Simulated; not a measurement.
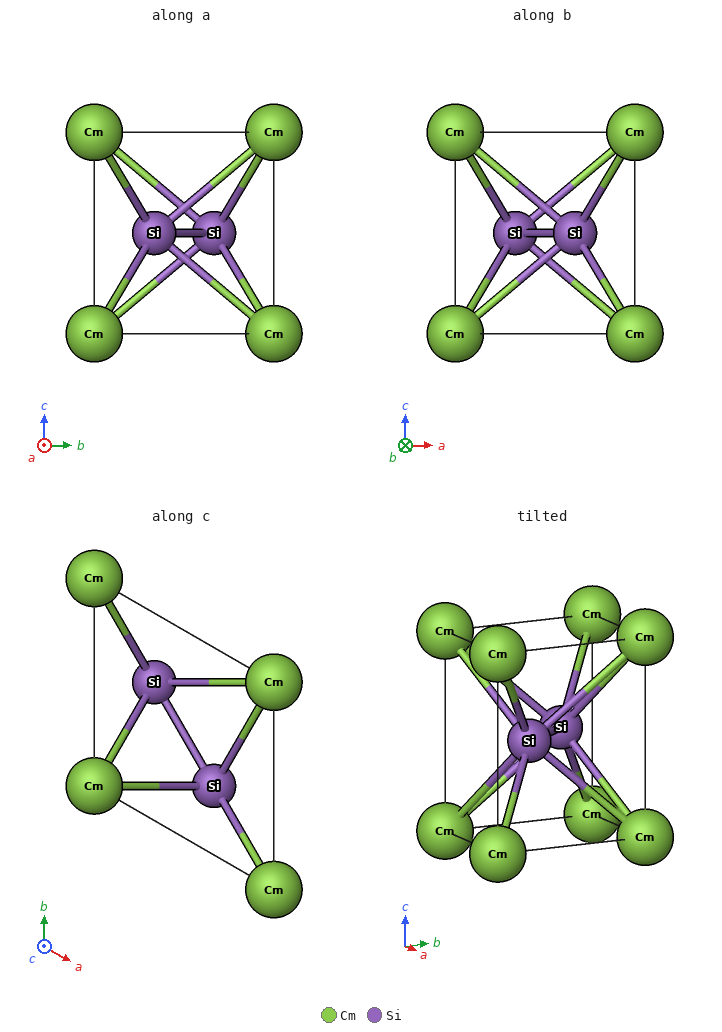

A ball-and-stick rendering, viewed along the a axis, along the b axis, along the c axis and slightly off an axis. Thin lines show the conventional unit cell, with boundary atoms drawn in all their periodic places.

Lattice parameters: a = 4.0217 Å, b = 4.0217 Å, c = 3.9054 Å, α = 90.000°, β = 90.000°, γ = 120.000°.

Q: Transcribe the picture into a CIF in P1 with every atom of the cell.

A:
```cif
data_structure
_symmetry_space_group_name_H-M 'P 1'
_symmetry_Int_Tables_number 1
_cell_length_a 4.0217
_cell_length_b 4.0217
_cell_length_c 3.9054
_cell_angle_alpha 90.000
_cell_angle_beta 90.000
_cell_angle_gamma 120.000
_cell_volume 54.71
loop_
_atom_site_label
_atom_site_type_symbol
_atom_site_fract_x
_atom_site_fract_y
_atom_site_fract_z
_atom_site_occupancy
Cm1 Cm 0.0000 0.0000 0.0000 1
Si1 Si 0.3333 0.6667 0.5000 1
Si2 Si 0.6667 0.3333 0.5000 1
```

It goes back to a structure type filled with these elements by a generator (whether the compound takes this form wasn't checked). It was relaxed at fixed volume with the program, DFT PBEsol, scalar-relativistic, plane waves, PAW.

Time and hardware: the PBEsol fixed-volume relaxation behind this (3 atoms in its input) took 11 s (wall time) on 4 threads (processor not recorded). The program was a development build.
